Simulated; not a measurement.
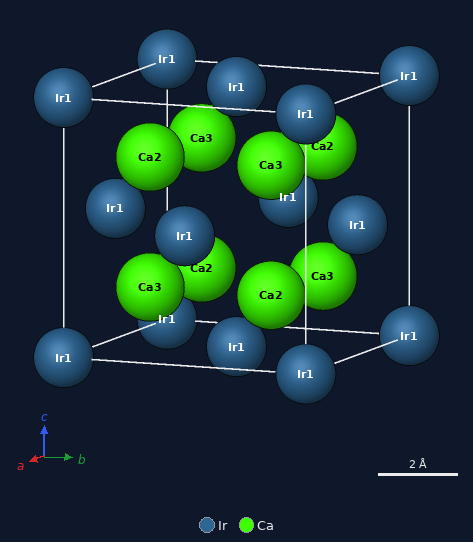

Figure 1. The input geometry (spheres-only view of the cell 4 times as large as that of the calculation, set on its symmetry axes, seen slightly off an axis; atoms are numbered from 1 in the order of the input). An atom can appear more than once, as a periodic image.

## Ca2Ir: single-point calculation

System: Ca2Ir (3 atoms in the cell).
Method: DFT, LDA, all-electron LAPW, no spin polarisation.

Figures and captions count atoms from 1; the log counts them from 0 in places.

### Input
```yaml
crystal:
  lattice:
    - [0.0, 3.334245846, 3.334245846]
    - [3.334245846, 0.0, 3.334245846]
    - [3.334245846, 3.334245846, 0.0]
  atoms:
    - { symbol: Ir, position: [0.0, 0.0, 0.0] }
    - { symbol: Ca, position: [0.25, 0.25, 0.25] }
    - { symbol: Ca, position: [0.75, 0.75, 0.75] }
kpoints:
  mp_grid: { grid: [9, 9, 9] }
  band_path:
    path:
      - [0.0, 0.0, 0.0]
      - [0.5, 0.0, 0.5]
      - [0.625, 0.25, 0.625]
      - [0.375, 0.375, 0.75]
      - [0.0, 0.0, 0.0]
      - [0.5, 0.5, 0.5]
      - [0.5, 0.25, 0.75]
      - [0.5, 0.0, 0.5]
    npoints: 14
scf:
  occupations: { method: fermi_dirac, width: 0.05 }
hamiltonian:
  xc: lda
  pseudopotentials: { kind: all_electron, lapw: { basis_error: 0.0005 } }
output:
  forces: true
  stress: true
  eigenvalues: true
  populations: true
accuracy: low
```

Launch command:
```bash
dft run input.yaml --threads 1 --pin off --max-ram 3072MiB --backend cpu --events-out ev --progress --plain --runs-dir out
```

### What the program printed
```
Ir: projections on atomic orbitals take those of the free atom 1s2 2s2 2p6 3s2 3p6 3d10 4s2 4p6 4d10 4f14 5s2 5p6 5d7 6s2, of charge +0.00 (hamiltonian.pseudopotentials.projection_atoms)
Ca: projections on atomic orbitals take those of the free atom 1s2 2s2 2p6 3s2 3p6 4s2, of charge +0.00 (hamiltonian.pseudopotentials.projection_atoms)
LAPW: plane waves up to 7.669 Å⁻¹, error target 5.0e-4 eV per atom; small_component_spin mean_spin; Ca in spheres of 1.345 Å, 16 of its electrons in bands, Dirac shells []; Ir in spheres of 1.543 Å, 41 of its electrons in bands, Dirac shells [] (how accurate: hamiltonian.pseudopotentials.lapw.basis_error, Limitations)
Engine: dft, x86_64-unknown-linux-gnu
Pseudopotentials: kind: all_electron
Pseudopotential: Ir, LAPW, valence charge 41, lapw/all_electron/scalar/gaussian/Ir, Koelling and Harmon's equation, gaussian nucleus
Pseudopotential: Ca, LAPW, valence charge 16, lapw/all_electron/scalar/gaussian/Ca, Koelling and Harmon's equation, gaussian nucleus
Functional definition: SPW92
  exchange = slater_x
  correlation = pw_c
Crystal: 3 atoms, lattice volume = 74.135 Å³
Basis set: ecut = 224.07994288250416 eV, 537 PW (Γ), exchange–correlation at level 2
Bands: 44, of which v1, the nominal top of the filled ones, is band 37 counted from 1 (36 counted from 0)
Symmetry: 48 space group operations
Space group: Fm-3m (ITA 225), of the structure as read, at distance tolerance 4.2e-5 Å
k-points: 35 of 729
Non-local potential: Ir, projectors of the file, none
Non-local potential: Ca, projectors of the file, none
Initial density: superposition of atomic densities (chi_scale 0.1, normalization cell, long waves kept (reshape's long-wave potential 0.00 eV rms))
Initial wavefunctions: plane waves of lowest kinetic energy (no species holds an atomic orbital)
Functional: x = slater, c = lda
iter 1 solved again at ethr=4.52e-3 eV; its pass at ethr=1.00e-1 eV (dr2=3.30e0 eV) is discarded
SCF iter   1: F=—  HF=-521696.779677 eV  |F-HF|=—  |Δ(HF+E_count)|=         —  Δρ=4.03e-2  dr2=3.30e0  ethr=4.52e-3  ⟨swp⟩=2.0  Hψ=9447  notcnv=0
preconditioner: auto → LDOS  [metal: Δε(μ)=0.025 eV  Ē_g=14.634 eV  σ=0.050 eV  W_gap=0.12  n_scr=26 (ndim 8)  ℏωp=21.6 eV  f_vac=0.029  D(μ)=2.84/eV (n_scr^D=14)  β→1.0]
SCF iter   2: F=—  HF=-521697.619003 eV  |F-HF|=—  |Δ(HF+E_count)|=   8.39e-1  Δρ=4.08e-2  dr2=2.48e0  ethr=4.52e-3  ⟨swp⟩=2.9  Hψ=4725  notcnv=0  recentre
SCF iter   3: F=—  HF=-521695.860698 eV  |F-HF|=—  |Δ(HF+E_count)|=    1.76e0  Δρ=2.14e-2  dr2=9.54e-1  ethr=3.40e-3  ⟨swp⟩=2.5  Hψ=4636  notcnv=0
iter 4 solved again at ethr=8.25e-6 eV; its pass at ethr=1.31e-3 eV (dr2=6.03e-3 eV) is discarded
SCF iter   4: F=—  HF=-521695.553840 eV  |F-HF|=—  |Δ(HF+E_count)|=   3.07e-1  Δρ=2.60e-3  dr2=6.00e-3  ethr=8.25e-6  ⟨swp⟩=2.3  Hψ=7781  notcnv=0
SCF iter   5: F=—  HF=-521695.543266 eV  |F-HF|=—  |Δ(HF+E_count)|=         —  Δρ=1.96e-3  dr2=3.73e-3  ethr=8.23e-6  ⟨swp⟩=2.4  Hψ=4771  notcnv=0
the basis was enlarged: its passes take 173.7 KiB over the memory plan, 1 of 1 planned eigensolver slots
SCF iter   6: F=—  HF=-521695.542718 eV  |F-HF|=—  |Δ(HF+E_count)|=   5.48e-4  Δρ=4.81e-4  dr2=4.99e-4  ethr=5.12e-6  ⟨swp⟩=2.4  Hψ=4771  notcnv=0
SCF iter   7: F=—  HF=-521695.542612 eV  |F-HF|=—  |Δ(HF+E_count)|=   1.06e-4  Δρ=1.15e-4  dr2=2.35e-5  ethr=6.84e-7  ⟨swp⟩=2.0  Hψ=4756  notcnv=0
SCF iter   8: F=—  HF=-521695.542611 eV  |F-HF|=—  |Δ(HF+E_count)|=   1.11e-6  Δρ=4.12e-5  dr2=2.23e-6  ethr=3.22e-8  ⟨swp⟩=3.0  Hψ=4843  notcnv=0
SCF iter   9: F=—  HF=-521695.542611 eV  |F-HF|=—  |Δ(HF+E_count)|=   1.37e-7  Δρ=9.45e-6  dr2=1.10e-7  ethr=3.05e-9  ⟨swp⟩=2.6  Hψ=4777  notcnv=0
SCF iter  10: F=-521695.542611 eV  HF=-521695.542611 eV  |F-HF|=1.75e-9  |Δ(HF+E_count)|=   1.31e-8  Δρ=1.44e-6  dr2=2.90e-9  ethr=1.51e-10  ⟨swp⟩=3.0  Hψ=4810  notcnv=0
SCF 1 converged in 10 iterations: F = -521695.542611 eV  dr2 = 2.90e-9
```

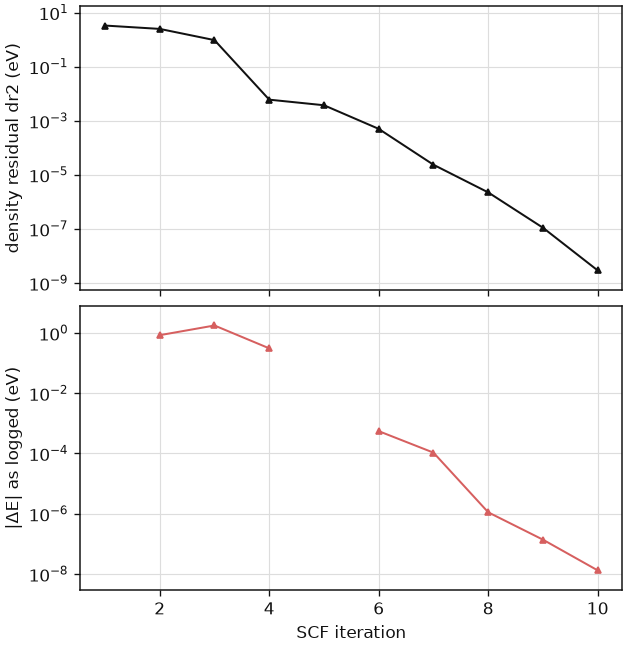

Figure 2. Convergence of the self-consistent field: density residual dr2 and size of the energy change against the SCF iteration. The residual falls at every step.

```
NSCF: frozen V_eff on 99 k-points
SCF converged after 10 iterations
Free energy (F): -521695.542611 eV
Harris-Foulkes:  -521695.542611 eV  (|F-HF|=1.75e-9)
Internal energy: -521695.519859 eV  (E = F + TS)
E sigma→0 (E₀):  -521695.531235 eV
Entropy (-TS):   -0.022751 eV (-7.584 meV/atom)
Fermi energy:    11.235225 eV
--- Per-component energies (eV) ---
  E_band       = -7601.468057
  E_kinetic    = 585574.314492
  E_xc         = -11081.988321
  E_electrostatic = -1096187.846031  (all electrons and nuclei)
  E_smearing   = -0.022751  (= −TS)
  E_closure    = 0.000000  (closes the sum)
  E_atoms      = -521679.741538  (free atoms, spherical and without spin; not in F)
  Σ components = -521695.542611   (vs F -521695.542611, Δ=0.00e0)
  Basis errors (estimates in eV, not in F): energy 2.0e-4 per atom: plane waves 1.8e-4 (1.1e-4 summed), levels above the bands 1.6e-46, relativity 4.9e-9, radial functions 1.6e-5, core shells 4.7e-7; eigenvalues (radial functions only) 7.6e-7; not estimated: angular momenta, meshes, grids; target (lapw.basis_error) 5.0e-4; muffin-tin radii Ca 1.345 Å, Ir 1.543 Å
--- Forces (eV/Å), atoms counted from 1 ---
  atom   1  Ir    -0.00000000     0.00000000     0.00000000
  atom   2  Ca    -0.00000000     0.00000000     0.00000000
  atom   3  Ca    -0.00000000     0.00000000    -0.00000000
  max |Σ_I F_I| component: 3.70e-17 eV/Å
--- Stress (GPa, compression-positive) ---
       -0.007472      -0.000000       0.000000
       -0.000000      -0.007472       0.000000
        0.000000       0.000000      -0.007472
  P = ⅓ Tr σ = -0.0075 GPa (-0.075 kbar)
--- Band table (eV; the first three rows and the last of 35) ---
  k-point 0: bands = ["-315.7993", "-315.7993", "-315.7993", "-315.7993", "-315.7993", "-315.7993", "-271.5910", "-271.5910", "-271.5693", "-271.5693", "-271.5693", "-79.3010", "-43.7231", "-43.7231", "-43.7231", "-43.7109", "-43.7109", "-43.7109", "-43.6962", "-36.1652", "-36.1652", "-36.1652", "-28.5322", "-28.4163", "-9.9596", "-9.9596", "-9.9596", "-9.6525", "-9.6525", "-9.6525", "6.2505", "9.3810", "9.3810", "9.8750", "9.8750", "9.8750", "12.2499", "12.2499", "12.2499", "14.8375", "14.8375", "17.1191", "17.4137", "17.4137"]
  k-point 1: bands = ["-315.7993", "-315.7993", "-315.7993", "-315.7993", "-315.7993", "-315.7993", "-271.5910", "-271.5910", "-271.5693", "-271.5693", "-271.5693", "-79.3010", "-43.7231", "-43.7231", "-43.7231", "-43.7109", "-43.7109", "-43.7109", "-43.6962", "-36.1654", "-36.1652", "-36.1652", "-28.5282", "-28.4197", "-9.9507", "-9.9507", "-9.9504", "-9.6676", "-9.6623", "-9.6623", "6.4027", "9.4085", "9.4085", "9.8312", "9.8640", "9.8640", "12.0399", "12.3515", "12.3515", "14.8325", "14.8325", "17.0617", "17.2115", "17.2115"]
  k-point 2: bands = ["-315.7993", "-315.7993", "-315.7993", "-315.7993", "-315.7993", "-315.7993", "-271.5910", "-271.5910", "-271.5693", "-271.5693", "-271.5693", "-79.3010", "-43.7231", "-43.7231", "-43.7231", "-43.7109", "-43.7109", "-43.7109", "-43.6962", "-36.1660", "-36.1653", "-36.1653", "-28.5169", "-28.4294", "-9.9255", "-9.9252", "-9.9252", "-9.7072", "-9.6902", "-9.6902", "6.8314", "9.4812", "9.4812", "9.7363", "9.8380", "9.8380", "11.5300", "12.6252", "12.6252", "14.8437", "14.8437", "16.3190", "16.7096", "16.7096"]
  k-point 34: bands = ["-315.7993", "-315.7993", "-315.7993", "-315.7993", "-315.7993", "-315.7993", "-271.5910", "-271.5910", "-271.5693", "-271.5693", "-271.5693", "-79.3010", "-43.7231", "-43.7231", "-43.7231", "-43.7109", "-43.7109", "-43.7109", "-43.6962", "-36.1667", "-36.1664", "-36.1656", "-28.4747", "-28.4667", "-10.0385", "-10.0142", "-9.8420", "-9.7814", "-9.6170", "-9.6075", "8.7828", "9.1943", "9.2906", "9.4142", "9.8585", "9.9530", "11.6913", "12.2796", "13.2828", "14.2324", "14.4605", "14.6169", "15.7929", "16.1545"]
--- Löwdin populations: 3 sites ---
  site symbol       q [e]
     0     Ir     78.4237
     1     Ca     18.8184
     2     Ca     18.8184
  spilling = 0.008030 (of n_electrons = 117.000000)
```

### Summary

```json
{"quantity": "outcome", "value": "converged"}
{"quantity": "space group (tolerance 0.01 Å)", "value": "Fm-3m (225)"}
{"quantity": "electrons in bands (core shells apart)", "value": "73"}
{"quantity": "free energy", "value": "−521695.5426 eV"}
{"quantity": "Fermi energy", "value": "11.235 eV"}
{"quantity": "pressure", "value": "−0.01 GPa"}
{"quantity": "largest force (length of the vector)", "value": "under 0.001 eV/Å"}
{"quantity": "hardware", "value": "1 thread of AMD EPYC (Zen 5), 32 GiB of memory available, shared host"}
{"quantity": "wall time", "value": "14 s"}
{"quantity": "peak memory", "value": "0.46 GiB"}
```

### Remarks

Settings chosen away from the usual ones: accuracy = "low". These settings are looser than, or depart from, a standard set-up, so the numbers are not reference values for this system. The input asks for low accuracy. Spin–orbit coupling is left out, which matters for Ir.
